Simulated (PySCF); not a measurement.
# BCCD(T)/STO-3G run of [CF3]− (SMILES F[C-](F)F)

What is the energy change on altering one bond length of [CF3]− at BCCD(T)/STO-3G? The job is set up through a Python script.

Program for the calculation: PySCF 2.14.0.

8 further runs of the same task are left out: 8 set aside as unsound or not needed.

## Step 1: The molecule

[CF3]− has 4 atoms, charge -1, and is taken as a singlet. SMILES: `F[C-](F)F`. The shape is that of a PBE0-D4/def2-TZVPD optimisation.

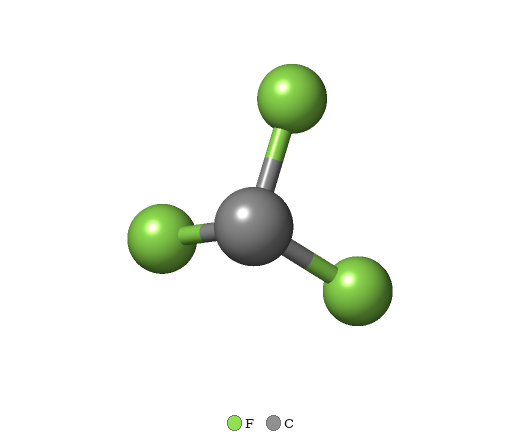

Viewed from a chosen angle; fluorine green, carbon grey.

## Step 2: A single-point energy at BCCD(T)/STO-3G

Contents of input.py:

```python
from pyscf import gto, cc
from pyscf.cc.bccd import bccd_kernel_

molecule = gto.Mole()
molecule.atom = '''
F     -2.309434     0.073321     0.627200
C     -0.126045    -0.189917    -0.909903
F      1.266494    -1.954733     0.555013
F      1.169174     2.071329    -0.272499
'''
molecule.unit = 'bohr'
molecule.basis = 'sto-3g'
molecule.verbose = 3
molecule.max_memory = 1860
molecule.charge = -1
molecule.build()

hf = molecule.RHF()
hf.conv_tol = 1e-10
hf.kernel()
if not hf.converged:
    hf = hf.newton().run(hf.mo_coeff, hf.mo_occ)

mycc = cc.CCSD(hf, frozen=4).run()
mycc = bccd_kernel_(mycc, diis=True)
e_t = mycc.ccsd_t()
e_final = mycc.e_tot + e_t
print('E = %.10f Eh' % e_final)
```

Started as:

```sh
$ OMP_NUM_THREADS=1 python input.py
```

Standard output:

```text
converged SCF energy = -331.316349574566
E(CCSD) = -331.4134372997627  E_corr = -0.09708772519630138
BCCD loop starts.

******** <class 'pyscf.cc.ccsd.CCSD'> ********
CC2 = 0
CCSD nocc = 13, nmo = 16
frozen orbitals 4
max_cycle = 50
direct = 0
conv_tol = 1e-07
conv_tol_normt = 1e-05
diis_space = 6
diis_start_cycle = 0
diis_start_energy_diff = 1e+09
Init E_corr(CCSD) = -0.0963719503803324
cycle = 1  E_corr(CCSD) = -0.10296426019188  dE = -0.00659230981  norm(t1,t2) = 0.0392052
cycle = 2  E_corr(CCSD) = -0.100586372527293  dE = 0.00237788766  norm(t1,t2) = 0.00733508
cycle = 3  E_corr(CCSD) = -0.100681559736703  dE = -9.51872094e-05  norm(t1,t2) = 0.00381748
cycle = 4  E_corr(CCSD) = -0.100403198224444  dE = 0.000278361512  norm(t1,t2) = 0.00158346
cycle = 5  E_corr(CCSD) = -0.100412000955098  dE = -8.80273065e-06  norm(t1,t2) = 0.000355301
cycle = 6  E_corr(CCSD) = -0.100418562780024  dE = -6.56182493e-06  norm(t1,t2) = 0.000101284
cycle = 7  E_corr(CCSD) = -0.100419249122582  dE = -6.86342558e-07  norm(t1,t2) = 2.53473e-05
cycle = 8  E_corr(CCSD) = -0.100418800157828  dE = 4.48964754e-07  norm(t1,t2) = 5.84136e-06
cycle = 9  E_corr(CCSD) = -0.100418540980386  dE = 2.59177442e-07  norm(t1,t2) = 2.13341e-06
cycle = 10  E_corr(CCSD) = -0.10041850971402  dE = 3.12663655e-08  norm(t1,t2) = 4.87608e-07
CCSD converged
E(CCSD) = -331.4126879319356  E_corr = -0.1004185097140202
BCC iter:    0  E:    -331.412687931936  dE:    7.494e-04  |t1|:    4.943e-03

******** <class 'pyscf.cc.ccsd.CCSD'> ********
CC2 = 0
CCSD nocc = 13, nmo = 16
frozen orbitals 4
max_cycle = 50
direct = 0
conv_tol = 1e-07
conv_tol_normt = 1e-05
diis_space = 6
diis_start_cycle = 0
diis_start_energy_diff = 1e+09
Init E_corr(CCSD) = -0.100055114022304
cycle = 1  E_corr(CCSD) = -0.0994630220983334  dE = 0.000592091924  norm(t1,t2) = 0.00477486
cycle = 2  E_corr(CCSD) = -0.0996901106146034  dE = -0.000227088516  norm(t1,t2) = 0.000681141
cycle = 3  E_corr(CCSD) = -0.0996978041157823  dE = -7.69350118e-06  norm(t1,t2) = 0.000231302
cycle = 4  E_corr(CCSD) = -0.0997199826740694  dE = -2.21785583e-05  norm(t1,t2) = 7.21359e-05
cycle = 5  E_corr(CCSD) = -0.0997214790109574  dE = -1.49633689e-06  norm(t1,t2) = 1.34395e-05
cycle = 6  E_corr(CCSD) = -0.0997217482639978  dE = -2.6925304e-07  norm(t1,t2) = 4.89693e-06
cycle = 7  E_corr(CCSD) = -0.0997216863565397  dE = 6.19074581e-08  norm(t1,t2) = 1.66991e-06
CCSD converged
E(CCSD) = -331.4127515633178  E_corr = -0.09972168635653966
BCC iter:    1  E:    -331.412751563318  dE:   -6.363e-05  |t1|:    4.026e-04

******** <class 'pyscf.cc.ccsd.CCSD'> ********
CC2 = 0
CCSD nocc = 13, nmo = 16
frozen orbitals 4
max_cycle = 50
direct = 0
conv_tol = 1e-07
conv_tol_normt = 1e-05
diis_space = 6
diis_start_cycle = 0
diis_start_energy_diff = 1e+09
Init E_corr(CCSD) = -0.0997467637317384
cycle = 1  E_corr(CCSD) = -0.0997962547681934  dE = -4.94910365e-05  norm(t1,t2) = 0.000365243
cycle = 2  E_corr(CCSD) = -0.0997769949290107  dE = 1.92598392e-05  norm(t1,t2) = 5.12458e-05
cycle = 3  E_corr(CCSD) = -0.099776811826089  dE = 1.83102922e-07  norm(t1,t2) = 1.98507e-05
cycle = 4  E_corr(CCSD) = -0.0997749085700408  dE = 1.90325605e-06  norm(t1,t2) = 5.69118e-06
cycle = 5  E_corr(CCSD) = -0.0997748233805029  dE = 8.51895379e-08  norm(t1,t2) = 1.3005e-06
CCSD converged
E(CCSD) = -331.4127459170868  E_corr = -0.09977482338050291
BCC iter:    2  E:    -331.412745917087  dE:    5.646e-06  |t1|:    9.622e-07
CCSD(T) correction = -0.00357412207493387
E = -331.4163200392 Eh
```

Run time: 1.2 s. Hardware: 1 thread of Arm Neoverse V2, shared host; peak memory 0.11 GiB.

## Step 3: The distorted shape

Contents of job.py:

```python
from pyscf import gto, scf, cc
from pyscf.cc.bccd import bccd_kernel_

mol = gto.M(
    atom='''
F   -2.146396   0.150237   0.982603
C   -0.066700  -0.100500  -0.481500
F    0.670200  -1.034400   0.293700
F    0.618700   1.096100  -0.144200
''',
    max_memory=1860,
    verbose=3,
    charge=-1,
    basis='sto-3g',
)

hf = scf.RHF(mol)
hf.conv_tol = 1e-10
hf.kernel()
if not hf.converged:
    hf = hf.newton().run(hf.mo_coeff, hf.mo_occ)

mycc = cc.CCSD(hf, frozen=4).run()
mycc = bccd_kernel_(mycc, diis=True)
e_t = mycc.ccsd_t()
etot = mycc.e_tot + e_t
print('E = %.10f Eh' % etot)
```

Started as:

```sh
$ OMP_NUM_THREADS=1 python job.py
```

Standard output:

```text
converged SCF energy = -331.088886059652
E(CCSD) = -331.2733752383415  E_corr = -0.1844891786890667
BCCD loop starts.

[... 48 lines left out ...]
CCSD converged
[... 35 lines left out ...]
CCSD converged
[... 24 lines left out ...]
CCSD converged
[... 3 lines left out ...]
******** <class 'pyscf.cc.ccsd.CCSD'> ********
CC2 = 0
CCSD nocc = 13, nmo = 16
frozen orbitals 4
max_cycle = 50
direct = 0
conv_tol = 1e-07
conv_tol_normt = 1e-05
diis_space = 6
diis_start_cycle = 0
diis_start_energy_diff = 1e+09
Init E_corr(CCSD) = -0.239624704241626
cycle = 1  E_corr(CCSD) = -0.239495434689287  dE = 0.000129269552  norm(t1,t2) = 0.000362697
cycle = 2  E_corr(CCSD) = -0.239664780439285  dE = -0.00016934575  norm(t1,t2) = 0.000437899
cycle = 3  E_corr(CCSD) = -0.239572930817013  dE = 9.18496223e-05  norm(t1,t2) = 0.000551415
cycle = 4  E_corr(CCSD) = -0.239574152099123  dE = -1.22128211e-06  norm(t1,t2) = 1.45899e-05
cycle = 5  E_corr(CCSD) = -0.239575982121634  dE = -1.83002251e-06  norm(t1,t2) = 9.25369e-06
cycle = 6  E_corr(CCSD) = -0.239576202674598  dE = -2.20552964e-07  norm(t1,t2) = 4.22315e-06
cycle = 7  E_corr(CCSD) = -0.239576358768259  dE = -1.5609366e-07  norm(t1,t2) = 3.56371e-06
cycle = 8  E_corr(CCSD) = -0.239576387570857  dE = -2.8802599e-08  norm(t1,t2) = 3.22117e-06
CCSD converged
E(CCSD) = -331.2733077796853  E_corr = -0.2395763875708575
BCC iter:    3  E:    -331.273307779685  dE:   -1.506e-06  |t1|:    1.836e-05

******** <class 'pyscf.cc.ccsd.CCSD'> ********
CC2 = 0
CCSD nocc = 13, nmo = 16
frozen orbitals 4
max_cycle = 50
direct = 0
conv_tol = 1e-07
conv_tol_normt = 1e-05
diis_space = 6
diis_start_cycle = 0
diis_start_energy_diff = 1e+09
Init E_corr(CCSD) = -0.239577171461568
cycle = 1  E_corr(CCSD) = -0.239581589814628  dE = -4.41835306e-06  norm(t1,t2) = 1.97132e-05
cycle = 2  E_corr(CCSD) = -0.239576249166092  dE = 5.34064854e-06  norm(t1,t2) = 1.33496e-05
cycle = 3  E_corr(CCSD) = -0.239578975483254  dE = -2.72631716e-06  norm(t1,t2) = 1.60132e-05
cycle = 4  E_corr(CCSD) = -0.239578927184771  dE = 4.82984826e-08  norm(t1,t2) = 3.18047e-06
CCSD converged
E(CCSD) = -331.2733075945318  E_corr = -0.2395789271847711
BCC iter:    4  E:    -331.273307594532  dE:    1.852e-07  |t1|:    1.543e-06
CCSD(T) correction = -0.00806742865075243
E = -331.2813750232 Eh
```

Run time: 1.5 s. Hardware: 1 thread of Arm Neoverse V2, shared host; peak memory 0.1 GiB.

## Step 4: Outcome

Level: BCCD(T)/STO-3G, 4 core orbitals frozen.

```
                                                         quantity          value
                                        first shape: total energy  -331.41632 Eh
         first shape: correlation energy (4 core orbitals frozen)     -100.0 mEh
                                      first shape: (T) correction      -3.57 mEh
                                    distorted shape: total energy  -331.28138 Eh
     distorted shape: correlation energy (4 core orbitals frozen)     -192.5 mEh
                                  distorted shape: (T) correction      -8.07 mEh
energy change with the F1–C2 bond stretched from 1.420 to 2.556 Å       3.672 eV
```

**Reading.** With the F1–C2 bond stretched from 1.420 to 2.556 Å the energy rises by 3.67 eV (354 kJ/mol). The first shape isn't relaxed at this level, so the change isn't measured from a minimum. The minimal basis adds a large error of its own. The triples (first shape) make up 3.6 % of the correlation energy. The triples (distorted shape) make up 4.2 % of the correlation energy.
